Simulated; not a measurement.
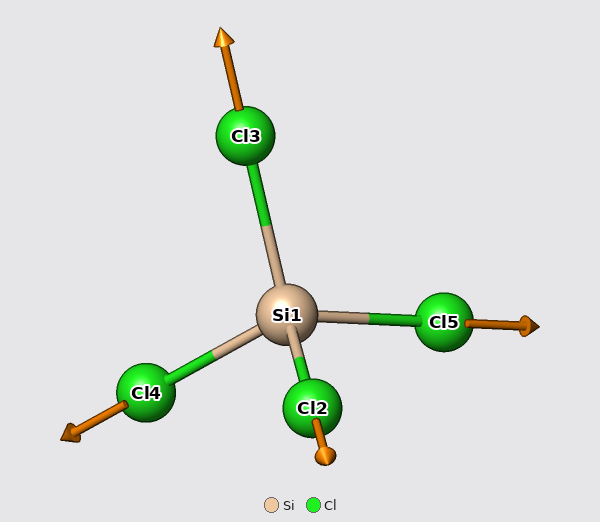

The arrows show one normal mode. Harmonic vibrations computed with RKS PBE0-D4/def2-TZVP at a stationary point of the same level.

Q: Describe the motion.

A: Mostly in-phase stretching of 4 Cl–Si bonds.

Q: Estimate its harmonic wavenumber.

A: 422 cm⁻¹; it is mode 6 of 9 counted from the lowest.

Time and hardware: the PBE0-D4/def2-TZVP vibrational analysis behind this (5 atoms in its input) needed 2.2 min on 8 threads of Intel Xeon at 2.5 GHz. The host was shared, and the program was a development build.
